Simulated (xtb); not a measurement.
# GFN2-xTB run of C4H6Se (SMILES CC1C=C[Se]1)

We compute a geometry optimisation of C4H6Se. 

The calculation is run with xtb 6.7.1 later snapshot.

4 further runs of the same task are left out: 4 set aside as unsound or not needed.

## 1. The molecule

C4H6Se: 11 atoms, total charge 0, spin state singlet. SMILES: `CC1C=C[Se]1`. All atoms were displaced at random from a relaxed shape. The run starts from this shape.

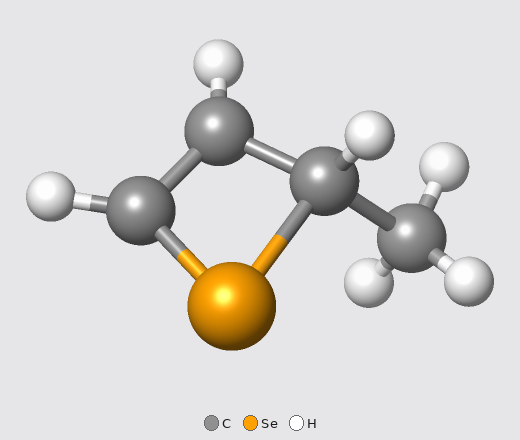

Viewed from a chosen angle; carbon grey, selenium orange, hydrogen white.

## 2. A geometry optimisation at GFN2-xTB

Contents of input.inp:

```
$chrg 0
$spin 0
$end
```

Contents of start.xyz:

```xyz
11

C     -1.329870    -0.047470     0.923960
C      0.121200     0.404850     0.389450
C      1.040750    -0.542150    -0.261810
C      0.985380    -0.069960    -1.610990
Se    -0.112480     1.357260    -1.445450
H     -1.857150     0.817480     1.140440
H     -1.728790    -0.627720     0.243730
H     -1.055740    -0.610680     1.765850
H      0.560040     1.099560     1.090930
H      1.415790    -1.353650     0.238770
H      1.625920    -0.498050    -2.384670
```

Command:

```bash
xtb start.xyz --input input.inp --gfn2 --opt vtight > start.out 2> xtb.err
```

The log of the run:

```text
* xtb version 6.7.1
[...]
          :  # basis functions                  32          :
[...]
          :  # electrons                        28          :
[...]
          :  Hamiltonian                  GFN2-xTB          :
[...]
          :  net charge                          0          :
          :  unpaired electrons                  0          :
[...]
   *** convergence criteria satisfied after 12 iterations ***
[...]
   *** GEOMETRY OPTIMIZATION CONVERGED AFTER 13 ITERATIONS ***
[...]
   *** convergence criteria satisfied after 3 iterations ***
[...]
         ::                     SUMMARY                     ::
         :::::::::::::::::::::::::::::::::::::::::::::::::::::
         :: total energy             -14.737843690294 Eh    ::
         :: gradient norm              0.000028504590 Eh/a0 ::
         :: HOMO-LUMO gap              2.969368832563 eV    ::
         ::.................................................::
         :: SCC energy               -14.933528798051 Eh    ::
         :: -> isotropic ES            0.002349277039 Eh    ::
         :: -> anisotropic ES          0.001462447347 Eh    ::
         :: -> anisotropic XC          0.009947672643 Eh    ::
         :: -> dispersion             -0.007184106303 Eh    ::
         :: repulsion energy           0.195685107757 Eh    ::
         :: add. restraining           0.000000000000 Eh    ::
         :: total charge               0.000000000000 e     ::
         :::::::::::::::::::::::::::::::::::::::::::::::::::::
[...]
        14        2.0000           -0.3593821              -9.7793 (HOMO)
        15                         -0.2502598              -6.8099 (LUMO)
[...]
     #   Z          covCN         q      C6AA      α(0)
     1   6          3.762    -0.100    22.455     6.755
     2   6          3.945     0.020    20.171     6.382
     3   6          3.321    -0.044    26.841     8.245
     4   6          2.996    -0.011    28.281     8.723
     5  34          2.369    -0.150   240.820    27.040
     6   1          0.925     0.050     2.318     2.381
     7   1          0.925     0.054     2.266     2.354
     8   1          0.925     0.049     2.327     2.386
     9   1          0.924     0.050     2.314     2.379
    10   1          0.926     0.033     2.548     2.496
    11   1          0.926     0.048     2.344     2.394
[...]
     #   Z sym  total        # sym  WBO       # sym  WBO       # sym  WBO
 ---------------------------------------------------------------------------
     1   6      3.995 --     2      1.017     7      0.983     6      0.980
                             8      0.971
     2   6      3.979 --     3      1.024     1      1.017     5      0.966
                             9      0.948
     3   6      3.986 --     4      1.874     2      1.024    10      0.965
                             5      0.102
     4   6      3.967 --     3      1.874     5      1.082    11      0.956
     5  34      2.263 --     4      1.082     2      0.966     3      0.102
     6   1      0.997 --     1      0.980
     7   1      0.997 --     1      0.983
     8   1      0.998 --     1      0.971
     9   1      0.997 --     2      0.948
    10   1      0.999 --     3      0.965
[...]
molecular dipole:
                 x           y           z       tot (Debye)
 q only:       -0.014      -0.401       0.503
   full:        0.130      -0.622       0.688       2.382
molecular quadrupole (traceless):
[...]
          | TOTAL ENERGY              -14.737843690294 Eh   |
          | GRADIENT NORM               0.000028504590 Eh/α |
          | HOMO-LUMO GAP               2.969368832563 eV   |
           -------------------------------------------------
[...]
```

Standard error:

```text
normal termination of xtb
```

Run time: 0.066 s. Hardware: 1 thread of Arm Neoverse V2, shared host.

Steps, from the record of the run:

```csv
step,energy from the first frame kept (eV)
0,0.0000
1,-0.8237
2,-0.9742
3,-0.9880
4,-0.9917
5,-0.9924
6,-0.9922
7,-0.9925
8,-0.9925
9,-0.9925
10,-0.9925
11,-0.9925
12,-0.9925
```

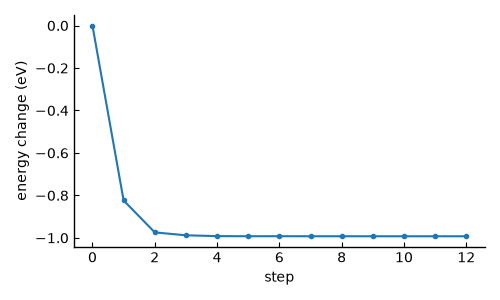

Energy along the run.

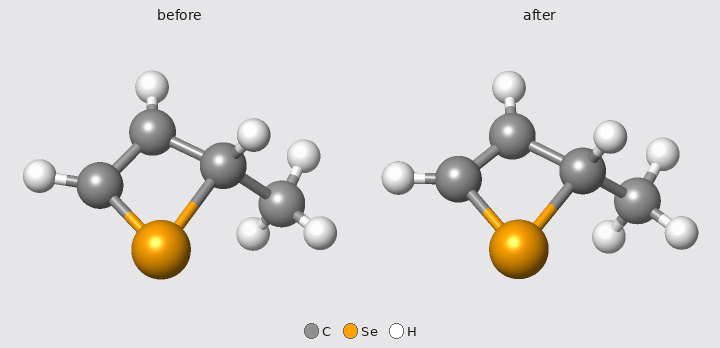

Before and after, at one scale.

After the run. Bond lengths: C1–C2 1.510 Å, C2–C3 1.499 Å, C3–C4 1.329 Å, C2–Se5 2.031 Å, C4–Se5 1.914 Å, C1–H6 1.088 Å, C1–H7 1.088 Å, C1–H8 1.090 Å, C2–H9 1.092 Å, C3–H10 1.077 Å, C4–H11 1.075 Å. Some angles: C1–C2–C3 116.7°, C1–C2–Se5 115.4°, C3–C2–Se5 88.8°, C2–C3–C4 103.4°, C3–C4–Se5 99.2°, C2–Se5–C4 68.5°, C1–C2–H9 111.8°, C3–C2–H9 113.4°, Se5–C2–H9 108.6°, C2–C1–H6 110.8°.

## 3. Summary of results

Level: GFN2-xTB.

```
                      quantity          value
       total energy at the end   -14.73784 Eh
                 dipole moment         2.38 D
                   HOMO energy       -9.78 eV
                   LUMO energy       -6.81 eV
                 HOMO–LUMO gap        2.97 eV
             dispersion energy  -18.86 kJ/mol
mean polarisability (D4 model)     71.5 bohr³
```

In words: At the final geometry: Bond lengths: C1–C2 1.510 Å, C2–C3 1.499 Å, C3–C4 1.329 Å, C2–Se5 2.031 Å, C4–Se5 1.914 Å, C1–H6 1.088 Å, C1–H7 1.088 Å, C1–H8 1.090 Å, C2–H9 1.092 Å, C3–H10 1.077 Å, C4–H11 1.075 Å. Some angles: C1–C2–C3 116.7°, C1–C2–Se5 115.4°, C3–C2–Se5 88.8°, C2–C3–C4 103.4°, C3–C4–Se5 99.2°, C2–Se5–C4 68.5°, C1–C2–H9 111.8°, C3–C2–H9 113.4°, Se5–C2–H9 108.6°, C2–C1–H6 110.8°. The optimisation took 13 steps and changed the energy by -0.993 eV.
